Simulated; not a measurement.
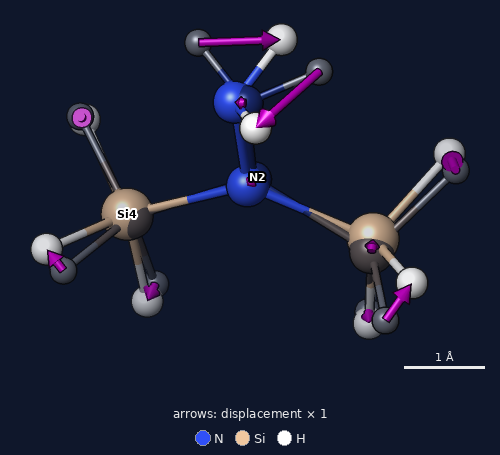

This is a relaxation of Si2N2H8. The starting structure is drawn faded, the final one solid; purple arrows show the displacements, at their true length. The two geometries are superimposed by the best rigid fit.

A ball-and-stick model, seen from a free direction.

The start comes from GFN2-xTB.

Level of theory: RKS PBE0-D4/def2-TZVP. Set-up: force threshold 0.005 eV/Å; at most 150 steps.

Which element moves most?

Answer. Hydrogen: up to 1.29 Å, against 0.19 Å for silicon.

What did the optimiser do to the structure, and how much energy did it gain?

Answer. The energy falls by 30.9 kJ/mol in 15 accepted moves (17 points after the start). The largest force component goes from 0.88 to 0.0036 eV/Å. The line search rejected the trial steps at points 4, 12 of the run, counted from 0. The largest move after the best rigid fit is that of an H atom, 1.29 Å. Largest moves by element: H 1.29 Å, Si 0.19 Å, N 0.15 Å. Near-neighbour distances that change, for instance: H–Si 1.457 → 1.483 Å, N–N 1.451 → 1.433 Å, N–Si 1.739 → 1.730 Å. Among the angles between lasting bonds that change: N–Si–H 104.8° → 111.2°, N–Si–H 104.6° → 110.2°, Si–N–Si 127.6° → 132.2°. Among other motions, groups turn about N–N by about 85°. The run took 34 s on 4 threads of INTEL XEON PLATINUM 8581C @ 2.10GHz, with other jobs on the host.

Hardware used: 4 threads of Intel Xeon Platinum 8581C. The machine was shared with other jobs. The program was a development build.
